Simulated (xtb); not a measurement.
**Run report: SiNH5SO, molecular dynamics**

The run: molecular dynamics of SiNH5SO. Method and program: GFN1-xTB, GBSA solvent toluene (xtb 6.7.1).

The dynamics carries a metadynamics bias. The geometry was optimised with GFN2-xTB.

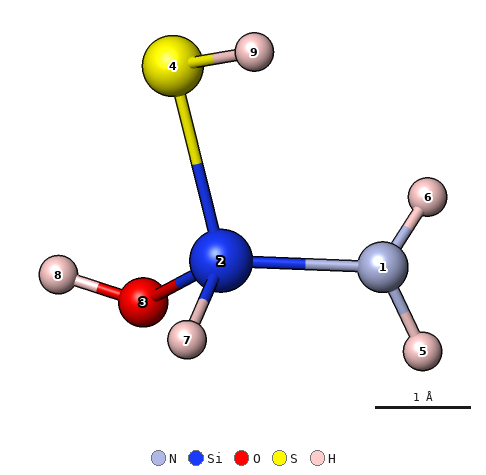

The structure as given in the input (ball-and-stick view, seen at a tilt; atoms are numbered from 1 in the order of the input). Bond lengths as drawn: H–N 1.01 Å, H–O 0.95 Å, H–S 1.32 Å, H–Si 1.45 Å, N–Si 1.71 Å, O–Si 1.62 Å and S–Si 2.16 Å.

### The input (struc.xyz)
```
9

N     -0.37353800     0.59447300    -1.22764600
Si     0.43030700    -0.07093400     0.13018900
O      0.75787000    -1.65308000    -0.02054700
S     -0.88541900     0.15972100     1.82170700
H      0.09122300     0.56302900    -2.11904800
H     -1.36125500     0.43311800    -1.34615300
H      1.64245500     0.69649100     0.35656700
H      0.88415700    -2.22046200     0.73551200
H     -1.09729900     1.45134500     1.65221900
```

### File detailed.inp
```
$md
   temp=500
   time=0.2
   step=2
   dump=20
   hmass=2
   shake=1
   sccacc=5
$metadyn
   kpush=0.018
   alp=0.6
$wall
   potential=logfermi
   sphere: 6.6, all
$end
```

Machine: 1 thread of Arm Neoverse V1, 24 GiB of memory available, shared host.

Launch command:
```bash
xtb struc.xyz --gbsa toluene --etemp 50 --input detailed.inp --metadyn 50 --gfn 1 | tee run.log
```

### Output
```
* xtb version 6.7.1
   ID    Z sym.   atoms
    1    7 N      1
    2   14 Si     2
    3    8 O      3
    4   16 S      4
    5    1 H      5-9
spherical wallpotential with radius    3.4925699 Å

           -------------------------------------------------
          |                Calculation Setup                |
           -------------------------------------------------

          program call               : xtb struc.xyz --gbsa toluene --etemp 50 --input detailed.inp --metadyn 50 --gfn 1
          coordinate file            : struc.xyz
          omp threads                :                     1

           -------------------------------------------------
          |                 G F N 1 - x T B                 |
           -------------------------------------------------

      * Hamiltonian:
        H0-scaling (s, p, d)           1.850000    2.250000    2.000000
        zeta-weighting                 0.000000
      * Dispersion:
        s8                             2.400000
        a1                             0.630000
        a2                             5.000000
        s9                             0.000000
      * Repulsion:
        kExp                           1.500000
        rExp                           1.000000
      * Coulomb:
        alpha                          2.000000
        third order                    atomic
        anisotropic                    false
      * Halogen bond correction:
        rad-scale                      1.300000
        damping                        0.440000

      * Solvation model:               GBSA
        Solvent                        toluene
        Parameter file                 internal GFN1-xTB/GBSA
        Dielectric constant                7.0000E+00
        Reference state                gsolv [1 M gas/solution]
        Free energy shift                  4.2288E-03 Eh       2.6536E+00 kcal/mol
        Temperature                        5.0000E+02 K
        Density                            8.6700E-01 kg/L
        Solvent mass                       9.2140E+01 g/mol
        Interaction kernel             Still
        Born radius scaling (c1)           1.5977E+00
        Born radii integrator          GBOBC
        Born offset                        5.3290E-02 a0       1.0070E-01 AA
        H-bond correction              false
        Ion screening                  false
        Surface tension                    1.0000E-05 Eh       1.5569E+01 dyn/cm
        Grid points                               230 per atom

          ...................................................
          :                      SETUP                      :
          :.................................................:
          :  # basis functions                  38          :
          :  # atomic orbitals                  36          :
          :  # shells                           20          :
          :  # electrons                        26          :
          :  # halogen bonds                     0          :
          :  max. iterations                   250          :
          :  Hamiltonian                  GFN1-xTB          :
          :  restarted?                      false          :
          :  GBSA solvation                   true          :
          :  PC potential                    false          :
          :  electronic temp.           50.0000000     K    :
          :  accuracy                    1.0000000          :
          :  -> integral cutoff          0.2500000E+02      :
          :  -> integral neglect         0.1000000E-07      :
          :  -> SCF convergence          0.1000000E-05 Eh   :
          :  -> wf. convergence          0.2000000E-04 e    :
          :  Broyden damping             0.4000000          :
          :  net charge                          0          :
          :  unpaired electrons                  0          :
          ...................................................

 iter      E             dE          RMSdq      gap      omega  full diag
   1    -16.4299952 -0.164300E+02  0.651E+00    6.97       0.0  T
   2    -16.4385875 -0.859231E-02  0.386E+00    7.30       1.0  T
   3    -16.4301240  0.846352E-02  0.968E-01    6.81       1.0  T
   4    -16.4408190 -0.106950E-01  0.161E-01    7.14       1.0  T
   5    -16.4409124 -0.934299E-04  0.444E-02    7.12       1.0  T
   6    -16.4409265 -0.140867E-04  0.533E-03    7.14       6.3  T
   7    -16.4409267 -0.140679E-06  0.202E-03    7.13      16.5  T
   8    -16.4409267 -0.394012E-07  0.209E-04    7.13     159.4  T
   9    -16.4409267 -0.662972E-10  0.733E-05    7.13     454.6  T
  10    -16.4409267 -0.465619E-10  0.251E-05    7.13    1326.1  T

   *** convergence criteria satisfied after 10 iterations ***

         #    Occupation            Energy/Eh            Energy/eV
      -------------------------------------------------------------
         1        2.0000           -0.8320732             -22.6419
       ...           ...                  ...                  ...
         7        2.0000           -0.5368578             -14.6086
         8        2.0000           -0.5214716             -14.1900
         9        2.0000           -0.5030075             -13.6875
        10        2.0000           -0.4632106             -12.6046
        11        2.0000           -0.4266450             -11.6096
        12        2.0000           -0.4119256             -11.2091
        13        2.0000           -0.4029203             -10.9640 (HOMO)
        14                         -0.1407236              -3.8293 (LUMO)
        15                         -0.1391827              -3.7874
        16                         -0.1167352              -3.1765
        17                         -0.1124528              -3.0600
        18                         -0.0707378              -1.9249
       ...                                ...                  ...
        36                          1.4962847              40.7160
      -------------------------------------------------------------
                  HL-Gap            0.2621967 Eh            7.1347 eV
             Fermi-level                  NaN Eh               NaN eV

 SCC (total)                   0 d,  0 h,  0 min,  0.007 sec
 SCC setup                      ...        0 min,  0.000 sec (  2.532%)
 Dispersion                     ...        0 min,  0.000 sec (  0.264%)
 classical contributions        ...        0 min,  0.000 sec (  0.088%)
 integral evaluation            ...        0 min,  0.002 sec ( 22.838%)
 iterations                     ...        0 min,  0.003 sec ( 34.736%)
 molecular gradient             ...        0 min,  0.003 sec ( 38.251%)
 printout                       ...        0 min,  0.000 sec (  1.104%)

         :::::::::::::::::::::::::::::::::::::::::::::::::::::
         ::                     SUMMARY                     ::
         :::::::::::::::::::::::::::::::::::::::::::::::::::::
         :: total energy             -16.321636138626 Eh    ::
         :: w/o Gsasa/hb/shift       -16.318242424550 Eh    ::
         :: gradient norm              0.041711719420 Eh/a0 ::
         :: HOMO-LUMO gap              7.134735401360 eV    ::
         ::.................................................::
         :: SCC energy               -16.440926699780 Eh    ::
         :: -> electrostatic           0.065215278364 Eh    ::
         :: -> Gsolv                  -0.009957160301 Eh    ::
         ::    -> Gelec               -0.006563446225 Eh    ::
         ::    -> Gsasa               -0.007622487072 Eh    ::
         ::    -> Ghb                  0.000000000000 Eh    ::
         ::    -> Gshift               0.004228772997 Eh    ::
         :: repulsion energy           0.122330370357 Eh    ::
         :: dispersion energy         -0.003039829702 Eh    ::
         :: halogen bond corr.         0.000000000000 Eh    ::
         :: add. restraining           0.000000020498 Eh    ::
         :: total charge              -0.000000000000 e     ::
         :::::::::::::::::::::::::::::::::::::::::::::::::::::

           -------------------------------------------------
          |                Property Printout                |
           -------------------------------------------------

    * Orbital Energies and Occupations

         #    Occupation            Energy/Eh            Energy/eV
      -------------------------------------------------------------
         1        2.0000           -0.8320732             -22.6419
         2        2.0000           -0.7652113             -20.8225
         3        2.0000           -0.7308152             -19.8865
         4        2.0000           -0.6218948             -16.9226
         5        2.0000           -0.5681521             -15.4602
         6        2.0000           -0.5435546             -14.7909
         7        2.0000           -0.5368578             -14.6086
         8        2.0000           -0.5214716             -14.1900
         9        2.0000           -0.5030075             -13.6875
        10        2.0000           -0.4632106             -12.6046
        11        2.0000           -0.4266450             -11.6096
        12        2.0000           -0.4119256             -11.2091
        13        2.0000           -0.4029203             -10.9640 (HOMO)
        14                         -0.1407236              -3.8293 (LUMO)
        15                         -0.1391827              -3.7874
        16                         -0.1167352              -3.1765
        17                         -0.1124528              -3.0600
        18                         -0.0707378              -1.9249
        19                         -0.0645662              -1.7569
        20                         -0.0480984              -1.3088
        21                         -0.0395632              -1.0766
        22                         -0.0267558              -0.7281
        23                         -0.0018826              -0.0512
        24                          0.0099763               0.2715
       ...                                ...                  ...
        36                          1.4962847              40.7160
      -------------------------------------------------------------
                  HL-Gap            0.2621967 Eh            7.1347 eV
             Fermi-level                  NaN Eh               NaN eV

  Mulliken/CM5 charges         n(s)   n(p)   n(d)
     1     -0.51750 -0.93510   1.433  4.085  0.000
     2      0.41191  0.30958   1.016  1.542  1.030
     3     -0.52645 -0.70257   1.657  4.869  0.000
     4     -0.23890 -0.28369   1.889  4.363 -0.013
     5      0.21015  0.40560   0.790  0.000  0.000
     6      0.20855  0.40309   0.791  0.000  0.000
     7     -0.06904  0.02559   1.069  0.000  0.000
     8      0.37425  0.55614   0.626  0.000  0.000
     9      0.14704  0.22136   0.853  0.000  0.000

Wiberg/Mayer (AO) data.
largest (>0.10) Wiberg bond orders for each atom

 ---------------------------------------------------------------------------
     #   Z sym  total        # sym  WBO       # sym  WBO       # sym  WBO
 ---------------------------------------------------------------------------
     1   7      3.163 --     2      1.273     5      0.916     6      0.912
     2  14      4.969 --     3      1.355     1      1.273     4      1.270
                             7      0.939
     3   8      2.227 --     2      1.355     8      0.827
     4  16      2.280 --     2      1.270     9      0.934
     5   1      0.957 --     1      0.916
     6   1      0.964 --     1      0.912
     7   1      0.993 --     2      0.939
     8   1      0.865 --     3      0.827
     9   1      0.985 --     4      0.934
 ---------------------------------------------------------------------------

Topologies differ in total number of bonds
Writing topology from bond orders to xtbtopo.mol

 dipole moment from electron density (au)
     X       Y       Z
  -0.0484  -0.2105  -0.2586  total (Debye):    0.856

           -------------------------------------------------
          | TOTAL ENERGY              -16.321636138626 Eh   |
          | GRADIENT NORM               0.041711719420 Eh/α |
          | HOMO-LUMO GAP               7.134735401360 eV   |
           -------------------------------------------------
           -------------------------------------------------
          |                  Meta Dynamics                  |
           -------------------------------------------------
 trajectories on xtb.trj or xtb.trj.<n>

 MD time /ps        :    0.20
 dt /fs             :    2.00
 SCC accuracy       :    5.00
 temperature /K     :  500.00
 max steps          :   100
 block length (av.) :  2500
 dumpstep(trj) /fs  :   20.00    10
 dumpstep(coords)/fs: 1000.00   500
 H atoms mass (amu) :     2
 # deg. of freedom  :    22
 SHAKE on. # bonds  :           5  all: F
 Berendsen THERMOSTAT on
 --- metadynamics parameter ---
 kpush  :    0.018
 alpha  :    0.600
 update :      50
         time (ps)    <Epot>      Ekin   <T>   T     Etot
      0    0.00      0.00000   0.0464    0.    0.   -16.27492
 average properties
 Epot               :  -16.149617942749181
 Epot (accurate SCC):  -16.309967243617901
 Ekin               :   2.0413068894747630E-002
 Etot               :  -16.129204873854434
 T                  :   585.99485565960629
 normal exit of md()

------------------------------------------------------------------------
------------------------------------------------------------------------
 total:
 *  cpu-time:     0 d,  0 h,  0 min,  0.615 sec
 * ratio c/w:     1.000 speedup
 SCF:
 *  cpu-time:     0 d,  0 h,  0 min,  0.007 sec
 * ratio c/w:     1.000 speedup
 MD:
 *  cpu-time:     0 d,  0 h,  0 min,  0.602 sec
 * ratio c/w:     1.000 speedup
```

### Standard error
```
normal termination of xtb
```

### Trajectory as extended XYZ (Å, eV, eV/Å), 10 frames, from step=0 to step=9
```
9
Properties=species:S:1:pos:R:3 step=0 time_fs=0.0 energy=-444.12700
N    -0.3735    0.5945   -1.2276
Si    0.4303   -0.0709    0.1302
O     0.7579   -1.6531   -0.0205
S    -0.8854    0.1597    1.8217
H     0.0912    0.5630   -2.1191
H    -1.3613    0.4331   -1.3461
H     1.6424    0.6965    0.3566
H     0.8842   -2.2205    0.7355
H    -1.0973    1.4513    1.6522
9
Properties=species:S:1:pos:R:3 step=1 time_fs=20.0 energy=-443.99628
N    -0.4236    0.6383   -1.3288
Si    0.3204   -0.0945    0.1382
O     0.8337   -1.6621    0.2259
S    -0.8399    0.1457    1.7767
H     0.1886    1.0838   -1.9908
H    -1.3465    1.0400   -1.3791
H     1.6330    0.5066   -0.0208
H     1.2549   -2.5087    0.3502
H    -0.9152    1.4128    1.4151
9
Properties=species:S:1:pos:R:3 step=2 time_fs=40.0 energy=-443.59222
N    -0.4338    0.6252   -1.3193
Si    0.3519   -0.1649    0.0160
O     0.8504   -1.6734    0.3953
S    -0.8454    0.1792    1.7845
H     0.1930    1.2436   -1.8053
H    -1.2535    1.2044   -1.2291
H     1.5770    0.6146    0.0497
H     1.1638   -2.3166   -0.2353
H    -1.2836    1.4240    1.7662
9
Properties=species:S:1:pos:R:3 step=3 time_fs=60.0 energy=-444.10674
N    -0.3934    0.6467   -1.2658
Si    0.3952   -0.0863    0.1063
O     0.7670   -1.6839    0.2750
S    -0.8254    0.1780    1.7690
H    -0.0812    0.9286   -2.1794
H    -1.3947    0.7179   -1.3544
H     1.7098    0.5279    0.1698
H     1.1056   -2.4669   -0.1515
H    -1.4864    1.3118    1.6292
9
Properties=species:S:1:pos:R:3 step=4 time_fs=80.0 energy=-443.80795
N    -0.3936    0.5748   -1.2423
Si    0.4642   -0.0109    0.1973
O     0.6582   -1.6177   -0.0071
S    -0.8397    0.1672    1.8031
H     0.0437    0.4873   -2.1438
H    -1.3588    0.2874   -1.2048
H     1.7837    0.5955    0.1750
H     0.9086   -2.4536    0.3777
H    -1.3917    1.1899    1.1775
9
Properties=species:S:1:pos:R:3 step=5 time_fs=100.0 energy=-443.54083
N    -0.3780    0.4348   -1.1941
Si    0.5070   -0.0140    0.1960
O     0.6805   -1.6162   -0.1830
S    -0.8705    0.2095    1.8540
H     0.0787    0.3987   -2.0895
H    -1.3664    0.3816   -1.3834
H     1.7326    0.7528    0.3354
H     0.6856   -2.3010    0.4806
H    -1.5404    1.2086    1.3109
9
Properties=species:S:1:pos:R:3 step=6 time_fs=120.0 energy=-443.98681
N    -0.3779    0.4287   -1.3095
Si    0.3768   -0.0738    0.2108
O     0.8238   -1.6273   -0.0580
S    -0.8335    0.2489    1.8514
H     0.0024    0.6441   -2.2153
H    -1.2530    0.9250   -1.3689
H     1.6844    0.5428    0.3499
H     0.9000   -2.5780   -0.0631
H    -1.6558    1.2480    1.5917
9
Properties=species:S:1:pos:R:3 step=7 time_fs=140.0 energy=-443.61438
N    -0.4169    0.5397   -1.3274
Si    0.2655   -0.1622    0.0810
O     0.9198   -1.6696    0.1799
S    -0.8111    0.2523    1.8819
H     0.1125    0.4624   -2.1791
H    -0.8766    1.4234   -1.1744
H     1.5115    0.5446    0.3207
H     1.1746   -2.1779   -0.5858
H    -1.5353    1.2761    1.4703
9
Properties=species:S:1:pos:R:3 step=8 time_fs=160.0 energy=-443.76783
N    -0.4801    0.6024   -1.3481
Si    0.3116   -0.1399    0.1442
O     0.8409   -1.6984    0.1824
S    -0.8048    0.2090    1.8611
H    -0.3259    0.2237   -2.2671
H    -0.5234    1.6070   -1.4151
H     1.4439    0.7694    0.1704
H     1.5076   -2.1359   -0.3407
H    -1.3899    1.2368    1.2751
9
Properties=species:S:1:pos:R:3 step=9 time_fs=180.0 energy=-444.02064
N    -0.3927    0.4349   -1.2527
Si    0.4109   -0.0048    0.1406
O     0.7349   -1.5844    0.0150
S    -0.8401    0.1512    1.8330
H    -1.0685    0.0336   -1.8803
H    -0.4205    1.4027   -1.5323
H     1.7413    0.5718    0.2251
H     1.2899   -2.2772    0.3637
H    -1.4225    1.2606    1.4183
```

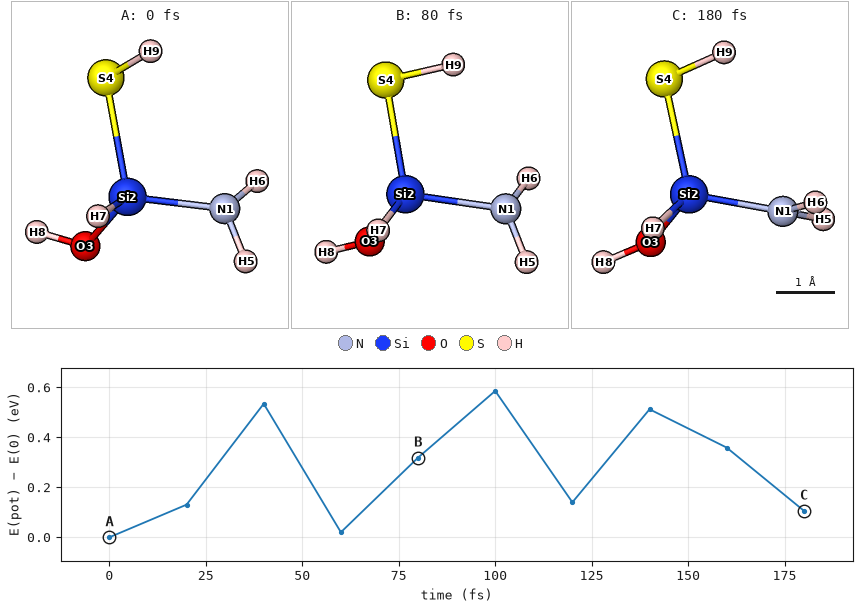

Frames of the molecular dynamics (ball-and-stick, seen at a tilt) above the curves, on which the letters mark them. The trajectory kept here has 10 frames over 180 fs. The potential energy ends 0.106 eV above its first value. After an unweighted best fit of the last frame on the first, the root-mean-square displacement is 0.67 Å, and H6 has moved furthest (1.40 Å).

### Key numbers

| quantity | value |
| --- | --- |
| outcome | finished |
| trajectory | 10 frames kept, 180 fs |
| electrons treated | 26 |
| potential energy (a single point apart from the frames shown) | −16.321636 hartree |
| dispersion energy (a single point apart from the frames shown) | −0.003040 hartree |
| solvation energy (a single point apart from the frames shown) | −0.009957 hartree |
| basis functions (a single point apart from the frames shown) | 38 |
| wall time | 0.63 s |
| peak memory | 0.072 GiB |

### Remarks

So short a trajectory is not equilibrated.
